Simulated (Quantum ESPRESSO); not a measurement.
# Band gap under strain: honeycomb GaP monolayer

Runs of a honeycomb GaP monolayer, by PBE in Quantum ESPRESSO; each point is a run of its own.

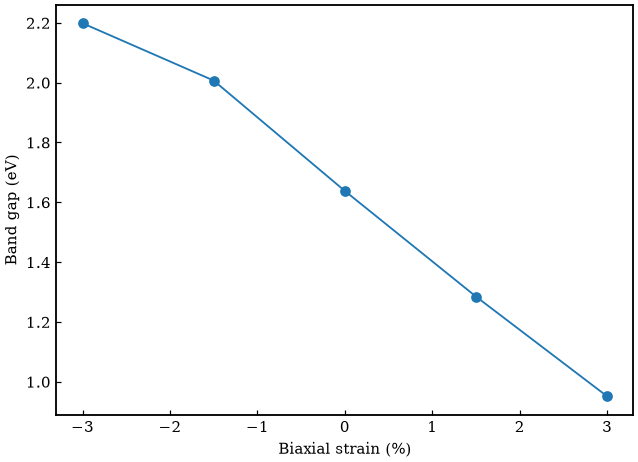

The gap is 1.64 eV in the starting cell, from which the strain counts, 2.20 eV at −3 % and 0.95 eV at +3 %. The gaps are taken between the mesh's k-points, so a finer mesh can make them a little smaller.

| Biaxial strain (%) | Band gap (eV) |
| --- | --- |
| −3 | 2.20 |
| −1.5 | 2.01 |
| 0 | 1.64 |
| 1.5 | 1.28 |
| 3 | 0.951 |

Unless a measurement is named, the values are calculated.

The run (Quantum ESPRESSO, whole script of 5 runs, PBE, GaP, k-mesh 12×12×1, cutoff 40 Ry) took 2.7 min on 2 MPI ranks of Intel Xeon 6975P-C (Granite Rapids), shared host.

[This study's Quantum ESPRESSO runs used version 7.5.]
